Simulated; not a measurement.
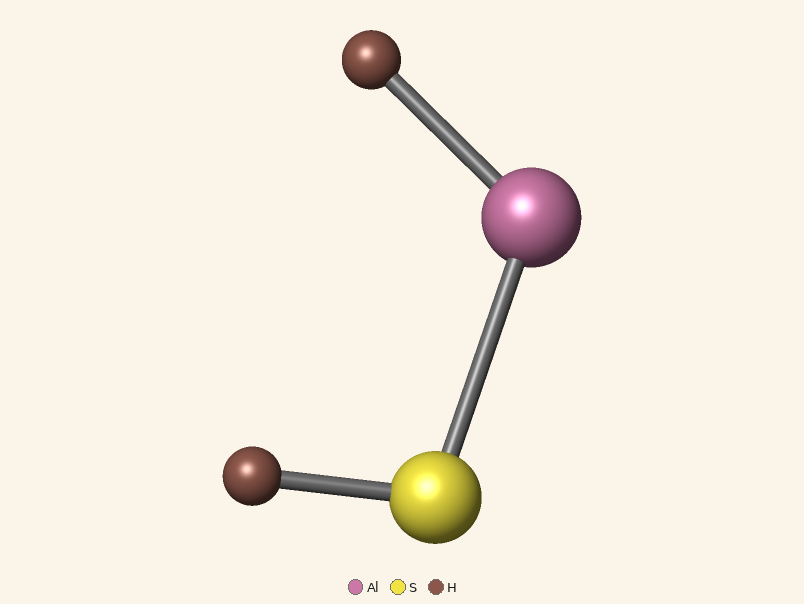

Charge 0, doublet. Geometry: moved along internal coordinates away from the minimum. Properties computed with UHF-CCSD(T), frozen core/def2-TZVPP.

Computed properties:

The species is AlH2S (`[AlH][SH]`).
- ⟨S²⟩ of the determinant: 0.755
- T1 diagnostic: 0.015

Cost: the CCSD(T)/def2-TZVPP run behind this (4 atoms in its input) took 12 s on 2 threads (processor not recorded). The program was a development build.
